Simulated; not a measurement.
# Sr3B: structure types compared, part 4 of 4

Which of 2 starting structures gives the lowest energy for Sr3B? Each is relaxed alike.

DFT PBE, scalar-relativistic, plane waves, PAW.

### 9 The relaxation (candidate B)

Input file input.yaml:

```yaml
crystal:
  lattice:
    - [3.625870426, 2.0933972665, 6.9253597858]
    - [-3.625870426, 2.0933972665, 6.9253597858]
    - [0.0, -4.186794533, 6.9253597858]
  atoms:
    - { symbol: Sr, position: [0.6014271872, 0.8985728128, 0.25] }
    - { symbol: Sr, position: [0.25, 0.6014271872, 0.8985728128] }
    - { symbol: Sr, position: [0.8985728128, 0.25, 0.6014271872] }
    - { symbol: Sr, position: [0.3985728128, 0.1014271872, 0.75] }
    - { symbol: Sr, position: [0.75, 0.3985728128, 0.1014271872] }
    - { symbol: Sr, position: [0.1014271872, 0.75, 0.3985728128] }
    - { symbol: B, position: [0.0, 0.0, 0.0] }
    - { symbol: B, position: [0.5, 0.5, 0.5] }
basis:
  ecutwfc: 420
kpoints:
  mp_grid: { grid: [6, 6, 6] }
hamiltonian:
  xc: pbe
scf:
  occupations: { method: gaussian, width: 0.1 }
output:
  forces: true
  stress: true
  eigenvalues: true
relax:
  adjacent_minimum: "off"
  f_tol: 0.01
  max_steps: 80
  cell: { stress_tol: 0.05 }
```

Launch:

```bash
> dft run input.yaml --threads 1 --pin off --max-ram 2560MiB --backend cpu --events-out ev --progress --plain --runs-dir out
```

The log of the run:

```text
Warning: RAYON_NUM_THREADS=1 ignored (pool sized by the plan → 1); use --threads N
Engine: dft, aarch64-unknown-linux-gnu
Pseudopotentials: kind: paw
Pseudopotential: Sr, paw, valence charge 10, recommended cutoff 420 eV (normal), Sr.paw
Pseudopotential: B, paw, valence charge 3, recommended cutoff 420 eV (normal), B.paw
Functional definition: PBE
  parameter kappa = 0.804
  parameter beta = 0.06672455060314922
  exchange = pbe_x(kappa = kappa, mu = beta*pi^2/3)
  correlation = pbe_c(beta = beta)
Crystal: 8 atoms, lattice volume = 315.397 Å³
Basis set: ecut = 420 eV, 6167 PW (Γ), exchange–correlation on 120×120×120 points (8 copies of the dense FFT grid, shifted against one another)
Bands: 41, of which v1, the nominal top of the filled ones, is band 33 counted from 1 (32 counted from 0)
Symmetry: 12 space group operations
Space group: R-3c (ITA 167), of the structure as read, at distance tolerance 6.8e-5 Å
k-points: 32 of 216
Non-local potential: Sr, projectors of the file, l = 0: 3, l = 1: 2, l = 2: 2
Non-local potential: B, projectors of the file, l = 0: 2, l = 1: 2, l = 2: 1
PAW form: soft (Blöchl's): semilocal exchange-correlation on the pseudo side does not see the compensation charge
PAW one-centre angular grid: Sr, 110 points (default); XC on 64 Gauss nodes
PAW one-centre angular grid: B, 110 points (default); XC on 64 Gauss nodes
Initial density: superposition of atomic densities (neutral atoms: chi_scale 0, normalization atom), corrected by the library's trained network
Initial wavefunctions: pseudopotential atomic-orbital guess
Functional: x = pbe(κ = 0.804, μ = 0.2195149727645171), c = pbe(β = 0.06672455060314922)
SCF iter   1: F=—  HF=-21574.244491 eV  |F-HF|=—  |Δ(HF+E_count)|=         —  Δρ=3.89e-3  dr2=2.25e-1  ethr=1.77e-3  ⟨swp⟩=10.6  Hψ=7019  notcnv=0
preconditioner: auto → Kerker (q_TF=auto, 2.102 Å⁻¹)  [metal: Δε(μ)=0.018 eV  Ē_g=2.816 eV  σ=0.100 eV  W_gap=0.10  n_scr=58 (ndim 8)  ℏωp=8.9 eV  f_vac=0.000  D(μ)=11.26/eV (n_scr^D=88)]
SCF iter   2: F=—  HF=-21574.222535 eV  |F-HF|=—  |Δ(HF+E_count)|=   2.20e-2  Δρ=1.55e-3  dr2=3.19e-2  ethr=3.41e-4  ⟨swp⟩=1.3  Hψ=1588  notcnv=0
SCF iter   3: F=—  HF=-21574.221227 eV  |F-HF|=—  |Δ(HF+E_count)|=   1.31e-3  Δρ=6.04e-4  dr2=2.14e-3  ethr=4.84e-5  ⟨swp⟩=2.0  Hψ=1467  notcnv=0
SCF iter   4: F=—  HF=-21574.221615 eV  |F-HF|=—  |Δ(HF+E_count)|=   3.89e-4  Δρ=1.47e-4  dr2=1.48e-4  ethr=3.24e-6  ⟨swp⟩=2.8  Hψ=2135  notcnv=0
SCF iter   5: F=—  HF=-21574.221631 eV  |F-HF|=—  |Δ(HF+E_count)|=   1.57e-5  Δρ=3.91e-5  dr2=7.84e-6  ethr=2.24e-7  ⟨swp⟩=2.2  Hψ=1685  notcnv=0
SCF iter   6: F=—  HF=-21574.221659 eV  |F-HF|=—  |Δ(HF+E_count)|=   2.84e-5  Δρ=1.29e-5  dr2=1.18e-6  ethr=1.19e-8  ⟨swp⟩=2.8  Hψ=2270  notcnv=0  defer=1
SCF iter   7: F=-21574.221659 eV  HF=-21574.221659 eV  |F-HF|=5.10e-8  |Δ(HF+E_count)|=   7.58e-9  Δρ=2.77e-6  dr2=9.71e-8  ethr=1.52e-10  ⟨swp⟩=11.4  Hψ=7459  notcnv=0
SCF 1 converged in 7 iterations: F = -21574.221659 eV  dr2 = 9.71e-8
relax step   1: F+E_penalty+E_count = -21574.22165914 eV  Δ(F+E_penalty+E_count) = +0.000e0 eV  max|allowed force component| = 5.918e-3 eV/Å  Δτ_max = 0.0000 Å  P = +0.297 GPa  Ω = 315.397 Å³  (7 SCF iters, dr2 threshold 1.00e-7 eV, accepted)
Crystal: 8 atoms, lattice volume = 324.676 Å³
Basis set: ecut = 420 eV, 6347 PW (Γ), exchange–correlation on 120×120×120 points (8 copies of the dense FFT grid, shifted against one another)
Initial density: handed on by an earlier stage of this run
Initial wavefunctions: those handed on with the density
iter 1 solved again at ethr=8.39e-6 eV; its pass at ethr=3.10e-3 eV (dr2=5.54e-3 eV) is discarded
SCF iter   1: F=—  HF=-21574.224357 eV  |F-HF|=—  |Δ(HF+E_count)|=         —  Δρ=1.35e-3  dr2=4.25e-3  ethr=8.39e-6  ⟨swp⟩=3.4  Hψ=8472  notcnv=0
preconditioner: auto → Kerker (q_TF=auto, 2.092 Å⁻¹)  [metal: Δε(μ)=0.012 eV  Ē_g=2.755 eV  σ=0.100 eV  W_gap=0.07  n_scr=58 (ndim 8)  ℏωp=8.7 eV  f_vac=0.000  D(μ)=12.32/eV (n_scr^D=94)]
SCF iter   2: F=—  HF=-21574.224361 eV  |F-HF|=—  |Δ(HF+E_count)|=   3.13e-6  Δρ=7.83e-4  dr2=1.57e-3  ethr=6.43e-6  ⟨swp⟩=1.0  Hψ=1313  notcnv=0
SCF iter   3: F=—  HF=-21574.224581 eV  |F-HF|=—  |Δ(HF+E_count)|=   2.21e-4  Δρ=1.16e-4  dr2=6.17e-5  ethr=2.38e-6  ⟨swp⟩=3.0  Hψ=2273  notcnv=0
SCF iter   4: F=—  HF=-21574.224641 eV  |F-HF|=—  |Δ(HF+E_count)|=   5.95e-5  Δρ=3.67e-5  dr2=1.01e-5  ethr=9.34e-8  ⟨swp⟩=3.0  Hψ=2499  notcnv=0
SCF iter   5: F=—  HF=-21574.224642 eV  |F-HF|=—  |Δ(HF+E_count)|=   1.75e-6  Δρ=1.12e-5  dr2=7.11e-7  ethr=1.53e-8  ⟨swp⟩=2.3  Hψ=1709  notcnv=0
SCF iter   6: F=-21574.224642 eV  HF=-21574.224642 eV  |F-HF|=8.84e-10  |Δ(HF+E_count)|=   5.08e-8  Δρ=2.65e-6  dr2=4.26e-8  ethr=6.29e-10  ⟨swp⟩=7.5  Hψ=6125  notcnv=0
SCF 2 converged in 6 iterations: F = -21574.224642 eV  dr2 = 4.26e-8
relax step   2: F+E_penalty+E_count = -21574.22464235 eV  Δ(F+E_penalty+E_count) = -2.983e-3 eV  max|allowed force component| = 4.676e-2 eV/Å  Δτ_max = 0.0504 Å  P = -0.087 GPa  Ω = 324.676 Å³  energy of the carried Pulay correction = -7.415e-4 eV  (6 SCF iters, dr2 threshold 4.15e-7 eV, accepted)
Crystal: 8 atoms, lattice volume = 322.579 Å³
Basis set: ecut = 420 eV, 6329 PW (Γ), exchange–correlation on 120×120×120 points (8 copies of the dense FFT grid, shifted against one another)
iter 1 solved again at ethr=2.96e-5 eV; its pass at ethr=3.10e-3 eV (dr2=1.96e-2 eV) is discarded
SCF iter   1: F=—  HF=-21574.232583 eV  |F-HF|=—  |Δ(HF+E_count)|=         —  Δρ=1.51e-3  dr2=2.44e-2  ethr=2.96e-5  ⟨swp⟩=3.6  Hψ=7170  notcnv=0
preconditioner: auto → Kerker (q_TF=auto, 2.094 Å⁻¹)  [metal: Δε(μ)=0.005 eV  Ē_g=2.739 eV  σ=0.100 eV  W_gap=0.03  n_scr=58 (ndim 8)  ℏωp=8.8 eV  f_vac=0.000  D(μ)=12.48/eV (n_scr^D=106)]
SCF iter   2: F=—  HF=-21574.229908 eV  |F-HF|=—  |Δ(HF+E_count)|=   2.68e-3  Δρ=5.94e-4  dr2=2.48e-3  ethr=2.96e-5  ⟨swp⟩=2.0  Hψ=1436  notcnv=0
SCF iter   3: F=—  HF=-21574.229555 eV  |F-HF|=—  |Δ(HF+E_count)|=   3.53e-4  Δρ=1.83e-4  dr2=1.35e-4  ethr=3.76e-6  ⟨swp⟩=2.0  Hψ=1438  notcnv=0
SCF iter   4: F=—  HF=-21574.229598 eV  |F-HF|=—  |Δ(HF+E_count)|=   4.33e-5  Δρ=6.34e-5  dr2=3.83e-5  ethr=2.05e-7  ⟨swp⟩=2.0  Hψ=2077  notcnv=0
SCF iter   5: F=—  HF=-21574.229596 eV  |F-HF|=—  |Δ(HF+E_count)|=   2.07e-6  Δρ=1.58e-5  dr2=1.76e-6  ethr=5.80e-8  ⟨swp⟩=2.0  Hψ=1483  notcnv=0
SCF iter   6: F=-21574.229596 eV  HF=-21574.229596 eV  |F-HF|=2.08e-9  |Δ(HF+E_count)|=   1.10e-8  Δρ=3.16e-6  dr2=6.03e-8  ethr=2.07e-10  ⟨swp⟩=6.7  Hψ=6884  notcnv=0
SCF 3 converged in 6 iterations: F = -21574.229596 eV  dr2 = 6.03e-8
relax step   3: F+E_penalty+E_count = -21574.22959612 eV  Δ(F+E_penalty+E_count) = -4.954e-3 eV  max|allowed force component| = 2.123e-2 eV/Å  Δτ_max = 0.0364 Å  P = -0.133 GPa  Ω = 322.579 Å³  energy of the carried Pulay correction = -5.767e-4 eV  (6 SCF iters, dr2 threshold 1.37e-7 eV, accepted)
Crystal: 8 atoms, lattice volume = 321.334 Å³
Basis set: ecut = 420 eV, 6293 PW (Γ), exchange–correlation on 120×120×120 points (8 copies of the dense FFT grid, shifted against one another)
iter 1 solved again at ethr=7.33e-6 eV; its pass at ethr=3.10e-3 eV (dr2=4.84e-3 eV) is discarded
SCF iter   1: F=—  HF=-21574.231286 eV  |F-HF|=—  |Δ(HF+E_count)|=         —  Δρ=6.08e-4  dr2=5.18e-3  ethr=7.33e-6  ⟨swp⟩=3.0  Hψ=5508  notcnv=0
preconditioner: auto → Kerker (q_TF=auto, 2.096 Å⁻¹)  [metal: Δε(μ)=0.013 eV  Ē_g=2.765 eV  σ=0.100 eV  W_gap=0.07  n_scr=58 (ndim 8)  ℏωp=8.8 eV  f_vac=0.000  D(μ)=12.02/eV (n_scr^D=88)]
SCF iter   2: F=—  HF=-21574.230727 eV  |F-HF|=—  |Δ(HF+E_count)|=   5.59e-4  Δρ=2.04e-4  dr2=6.01e-4  ethr=7.33e-6  ⟨swp⟩=1.8  Hψ=1362  notcnv=0
SCF iter   3: F=—  HF=-21574.230671 eV  |F-HF|=—  |Δ(HF+E_count)|=   5.58e-5  Δρ=3.75e-5  dr2=6.52e-6  ethr=9.11e-7  ⟨swp⟩=2.0  Hψ=1484  notcnv=0
SCF iter   4: F=—  HF=-21574.230706 eV  |F-HF|=—  |Δ(HF+E_count)|=   3.44e-5  Δρ=1.41e-5  dr2=1.45e-6  ethr=9.88e-9  ⟨swp⟩=3.0  Hψ=2801  notcnv=0
SCF iter   5: F=—  HF=-21574.230705 eV  |F-HF|=—  |Δ(HF+E_count)|=   4.05e-8  Δρ=3.80e-6  dr2=7.83e-8  ethr=2.20e-9  ⟨swp⟩=2.0  Hψ=1455  notcnv=0
SCF iter   6: F=-21574.230705 eV  HF=-21574.230705 eV  |F-HF|=8.77e-10  |Δ(HF+E_count)|=   1.13e-8  Δρ=1.10e-6  dr2=8.25e-9  ethr=7.82e-11  ⟨swp⟩=7.3  Hψ=5964  notcnv=0
SCF 4 converged in 6 iterations: F = -21574.230705 eV  dr2 = 8.25e-9
relax step   4: F+E_penalty+E_count = -21574.23070549 eV  Δ(F+E_penalty+E_count) = -1.109e-3 eV  max|allowed force component| = 1.240e-3 eV/Å  Δτ_max = 0.0062 Å  P = -0.018 GPa  Ω = 321.334 Å³  energy of the carried Pulay correction = -4.780e-4 eV  (6 SCF iters, dr2 threshold 5.16e-8 eV, accepted)
Initial wavefunctions: pseudopotential atomic-orbital guess (no wavefunctions were taken with the density)
iter 1 solved again at ethr=1.18e-6 eV; its pass at ethr=3.10e-3 eV (dr2=7.77e-4 eV) is discarded
SCF iter   1: F=—  HF=-21574.231205 eV  |F-HF|=—  |Δ(HF+E_count)|=         —  Δρ=1.40e-5  dr2=1.89e-7  ethr=1.18e-6  ⟨swp⟩=3.9  Hψ=10566  notcnv=0
eigensolver tolerance schedule: the retry pair's looser diagonalisation over-reported the residual by 4114.24 of it (diagonalisation noise at an unbounded share of the residual, at the tolerance the schedule requests for it); recorded, not acted on — ethr = c·dr2/N_el stays at c = 1.0e-1
preconditioner: auto → Kerker (q_TF=auto, 2.096 Å⁻¹)  [metal: Δε(μ)=0.003 eV  Ē_g=2.758 eV  σ=0.100 eV  W_gap=0.02  n_scr=58 (ndim 8)  ℏωp=8.8 eV  f_vac=0.000  D(μ)=12.17/eV (n_scr^D=88)]
SCF iter   2: F=—  HF=-21574.231241 eV  |F-HF|=—  |Δ(HF+E_count)|=   3.62e-5  Δρ=7.74e-6  dr2=3.00e-8  ethr=2.86e-10  ⟨swp⟩=4.2  Hψ=3610  notcnv=0
SCF iter   3: F=—  HF=-21574.231242 eV  |F-HF|=—  |Δ(HF+E_count)|=   2.59e-7  Δρ=3.69e-6  dr2=9.75e-9  ethr=4.54e-11  ⟨swp⟩=2.0  Hψ=1611  notcnv=0
SCF iter   4: F=—  HF=-21574.231242 eV  |F-HF|=—  |Δ(HF+E_count)|=   7.07e-8  Δρ=2.86e-7  dr2=4.99e-10  ethr=1.48e-11  ⟨swp⟩=2.0  Hψ=1618  notcnv=0
SCF iter   5: F=—  HF=-21574.231242 eV  |F-HF|=—  |Δ(HF+E_count)|=    0.00e0  Δρ=1.18e-7  dr2=9.52e-11  ethr=1.00e-12  ⟨swp⟩=2.1  Hψ=2212  notcnv=0
SCF iter   6: F=-21574.231242 eV  HF=-21574.231242 eV  |F-HF|=0.00e0  |Δ(HF+E_count)|=    0.00e0  Δρ=5.44e-8  dr2=8.31e-12  ethr=1.00e-12  ⟨swp⟩=7.3  Hψ=5604  notcnv=0
SCF 5 converged in 6 iterations: F = -21574.231242 eV  dr2 = 8.31e-12
relax step   5: F+E_penalty+E_count = -21574.23124181 eV  Δ(F+E_penalty+E_count) = -5.363e-4 eV  max|allowed force component| = 1.235e-3 eV/Å  Δτ_max = 0.0000 Å  P = -0.016 GPa  Ω = 321.334 Å³  stress off target by 3.92e-2 GPa  SCF on the basis re-selected at this cell (its energy is not comparable with the rows above)  (6 SCF iters)
basis re-selected at this cell: Δ(F+E_penalty+E_count) = -5.363e-4 eV, ΔP = +0.002 GPa vs the last step (what re-selecting the basis moved, of the pressure what is left beyond the Pulay correction that the steps carried, after the strain that the cell walked since its last selection, with what the two solves' SCF thresholds leave and, on support functions, any second-order correction that the steps lacked; it is no measure of the basis error at this ecutwfc). This SCF's stress stands 3.92e-2 GPa from its target on what of the cell is left free (relax.cell.stress_tol is 5.00e-2 GPa) and its largest allowed force component is 1.23e-3 eV/Å (relax.f_tol is 1.00e-2 eV/Å): within both
SCF converged after 6 iterations
Free energy (F): -21574.231242 eV
Harris-Foulkes:  -21574.231242 eV  (|F-HF|=0.00e0)
Internal energy: -21574.170389 eV  (E = F + TS)
E sigma→0 (E₀):  -21574.200816 eV
Entropy (-TS):   -0.060852 eV (-7.607 meV/atom)
Fermi energy:    5.425050 eV
--- Per-component energies (eV) ---
  E_band       = -751.445583
  E_kinetic    = 1539.376003
  E_local      = -4611.637995  (includes V_loc(G=0)·N_el)
  E_nonlocal   = 1242.432546
  E_hartree    = 1179.315488
  E_xc         = -1091.120164
  E_vxc        = -1031.149649  (∫ρ·V_xc dr)
  E_paw        = -16324.922749  (= ΣΔE_a)
  E_vpaw       = -249.097503  (= ΣTr[D̂ρ^β])
  E_aug_tail   = -0.000011  (compensation charges beyond the density's cutoff)
  E_ewald      = -3507.613508
  E_smearing   = -0.060852  (= −TS)
  E_closure    = 0.000000  (closes the sum)
  Σ components = -21574.231242   (vs F -21574.231242, Δ=0.00e0)
--- Forces (eV/Å), atoms counted from 1 ---
  atom   1  Sr     0.00123494     0.00000000    -0.00000000
  atom   2  Sr    -0.00061747     0.00106949     0.00000000
  atom   3  Sr    -0.00061747    -0.00106949    -0.00000000
  atom   4  Sr    -0.00123494     0.00000000     0.00000000
  atom   5  Sr     0.00061747    -0.00106949    -0.00000000
  atom   6  Sr     0.00061747     0.00106949     0.00000000
  atom   7  B     -0.00000000     0.00000000     0.00000000
  atom   8  B     -0.00000000     0.00000000     0.00000000
  max |Σ_I F_I| component: 9.97e-18 eV/Å
--- Stress (GPa, compression-positive) ---
       -0.003934      -0.000000      -0.000000
       -0.000000      -0.003934      -0.000000
       -0.000000      -0.000000      -0.039158
  P = ⅓ Tr σ = -0.0157 GPa (-0.157 kbar)
--- Band table (eV; the first three rows and the last of 32) ---
  k-point 0: bands = ["-30.4555", "-30.4383", "-30.4341", "-30.4341", "-30.4318", "-30.4318", "-12.6601", "-12.6056", "-12.6056", "-12.5540", "-12.5262", "-12.5262", "-12.5251", "-12.5064", "-12.5064", "-12.4950", "-12.4863", "-12.4575", "-12.4575", "-12.3037", "-12.3037", "-12.2997", "-12.2636", "-12.2636", "-0.3934", "0.6059", "3.3942", "3.7675", "4.2567", "4.2567", "5.2326", "5.2326", "5.2633", "5.4234", "5.7967", "5.8559", "5.8559", "6.4269", "6.4269", "6.5962", "7.5623"]
  k-point 1: bands = ["-30.4540", "-30.4379", "-30.4354", "-30.4343", "-30.4321", "-30.4320", "-12.6537", "-12.6140", "-12.6093", "-12.5438", "-12.5344", "-12.5309", "-12.5185", "-12.5146", "-12.5068", "-12.4793", "-12.4661", "-12.4602", "-12.4586", "-12.3187", "-12.3040", "-12.2990", "-12.2679", "-12.2676", "-0.3201", "0.5414", "3.3483", "3.8773", "4.2147", "4.3852", "4.9153", "5.0619", "5.3045", "5.3694", "5.8062", "5.9560", "6.1157", "6.2020", "6.4839", "6.9901", "7.2685"]
  k-point 2: bands = ["-30.4500", "-30.4397", "-30.4360", "-30.4345", "-30.4329", "-30.4327", "-12.6387", "-12.6240", "-12.6093", "-12.5562", "-12.5385", "-12.5225", "-12.5141", "-12.5088", "-12.4954", "-12.4804", "-12.4715", "-12.4626", "-12.4205", "-12.3527", "-12.3025", "-12.2955", "-12.2793", "-12.2776", "-0.1260", "0.3670", "3.3623", "3.9593", "4.1410", "4.4785", "4.6200", "4.8647", "5.4379", "5.4770", "5.8320", "5.9157", "6.1350", "6.2395", "6.6448", "6.8382", "7.2346"]
  k-point 31: bands = ["-30.4469", "-30.4469", "-30.4330", "-30.4330", "-30.4330", "-30.4330", "-12.6017", "-12.6017", "-12.5656", "-12.5656", "-12.5656", "-12.5656", "-12.5110", "-12.5110", "-12.4755", "-12.4755", "-12.4755", "-12.4755", "-12.3997", "-12.3997", "-12.2911", "-12.2911", "-12.2911", "-12.2911", "0.0972", "0.0972", "3.5504", "3.5504", "4.6385", "4.6385", "4.6385", "4.6385", "5.6199", "5.6199", "5.9131", "5.9131", "6.2174", "6.2174", "6.2174", "6.2174", "7.2642"]
--- Relaxed structure (4 steps of the walk, 4 accepted, 1 SCFs on fresh bases) ---
  F+E_penalty+E_count = -21574.23124181 eV   max|allowed force component| = 1.235e-3 eV/Å   (the final SCF, on the basis selected at the relaxed cell)
  cell:  # Å, volume = 321.3341 Å³
    - [3.669147492171752, 2.1183832923018016, 6.8902647937381865]
    - [-3.669147492171752, 2.1183832923018016, 6.8902647937381865]
    - [7.857737864053222e-18, -4.236766584603603, 6.8902647937381865]
  atoms:
    - { symbol: Sr, position: [0.6042116626643762, 0.8957883373356241, 0.2500000000000001] }
    - { symbol: Sr, position: [0.25000000000000017, 0.6042116626643761, 0.8957883373356241] }
    - { symbol: Sr, position: [0.8957883373356241, 0.25000000000000006, 0.6042116626643762] }
    - { symbol: Sr, position: [0.395788337335624, 0.10421166266437609, 0.7500000000000001] }
    - { symbol: Sr, position: [0.75, 0.39578833733562413, 0.10421166266437604] }
    - { symbol: Sr, position: [0.10421166266437609, 0.7500000000000001, 0.395788337335624] }
    - { symbol: B, position: [1.408773081830642e-19, -1.581411467265366e-19, 1.72638385434724e-20] }
    - { symbol: B, position: [0.5000000000000001, 0.5000000000000001, 0.5000000000000001] }
```

Run time: 2.3 min. Hardware: 1 thread of Arm Neoverse V2, shared host; peak memory 0.7 GiB.

Relaxation path:

```
step  E - E(step 1) (eV/cell)  largest force component (eV/Å)  pressure (GPa)  volume (Å³)
   1                   0.0000                          0.0059            0.30       315.40
   2                  -0.0030                          0.0468           -0.09       324.68
   3                  -0.0079                          0.0212           -0.13       322.58
   4                  -0.0090                          0.0012           -0.02       321.33
   5                  -0.0096                          0.0012           -0.02       321.33
```

Step 1 is the start. Step 5 repeats the geometry before it on a plane-wave basis chosen anew for that cell, so its energy need not be comparable with the rows above.

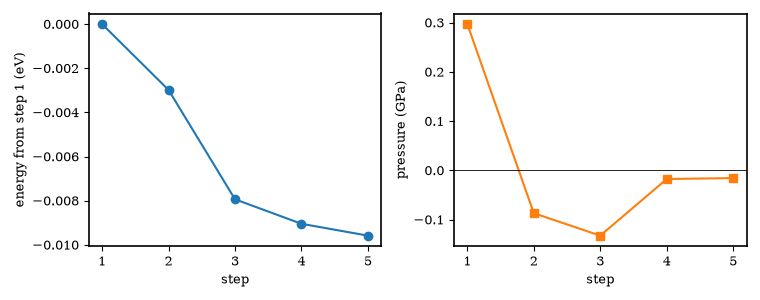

Energy and pressure along the relaxation.

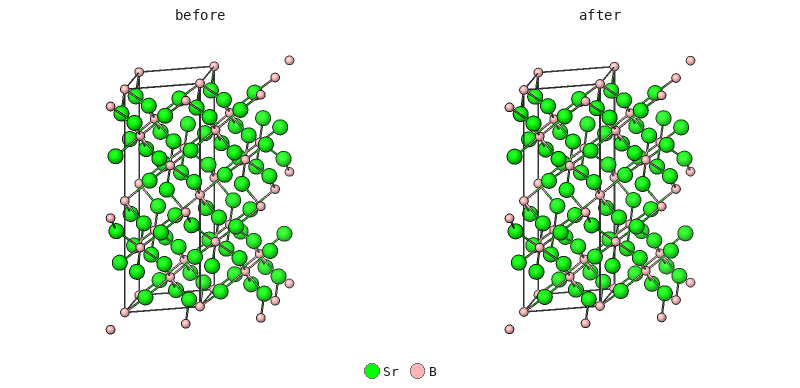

The structure before (left) and after (right) the relaxation, drawn at the same scale. The change is too small to see at this scale.

Lengths and angles in the start's conventional setting:

|  | before | after | change |
| --- | --- | --- | --- |
| a (Å) | 7.252 | 7.338 | +1.2 % |
| b (Å) | 7.252 | 7.338 | +1.2 % |
| c (Å) | 20.776 | 20.671 | -0.5 % |
| volume (Å³/atom) | 39.42 | 40.17 | +1.9 % |
| shortest distance (Å) | 2.922 | 2.932 | +0.3 % |
| space group (0.01 Å) | R-3c | R-3c | same |

The run keeps the 12 symmetry operations of the start, so it could not have lowered the symmetry.

### 10 What came out

The summary covers parts 1 to 4.

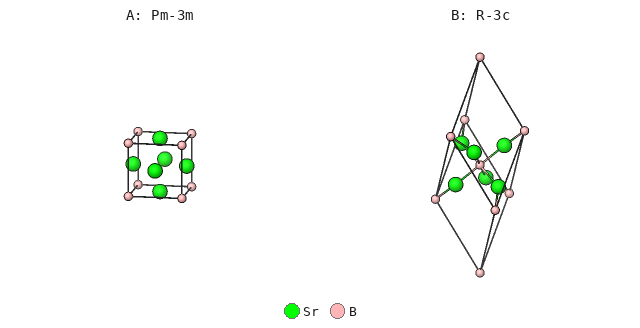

The relaxed structures, one cell each, at one scale.

Formation energies count from the elements, computed with the same settings in runs not shown here.

| candidate | start | space group at the end | atoms | volume (Å³/atom) | energy above the lowest (meV/atom) | gap on the mesh (eV) | formation energy (eV/atom) |
| --- | --- | --- | --- | --- | --- | --- | --- |
| B | anti-AlF3 type (R-3c, No. 167) | R-3c | 8 | 40.17 | 0.0 | 0.00 | +0.370 |
| A | Cu3Au (L1_2) type (Pm-3m, No. 221) | Pm-3m | 4 | 33.00 | 485.2 | 0.00 | +0.855 |

In words: B (R-3c) is lowest, 485 meV/atom under A. Other structures, not tried here, may lie lower. The lowest formation energy here, +0.37 eV/atom, is positive, so the elements lie lower than the structures tried; another structure of the compound can lie lower.
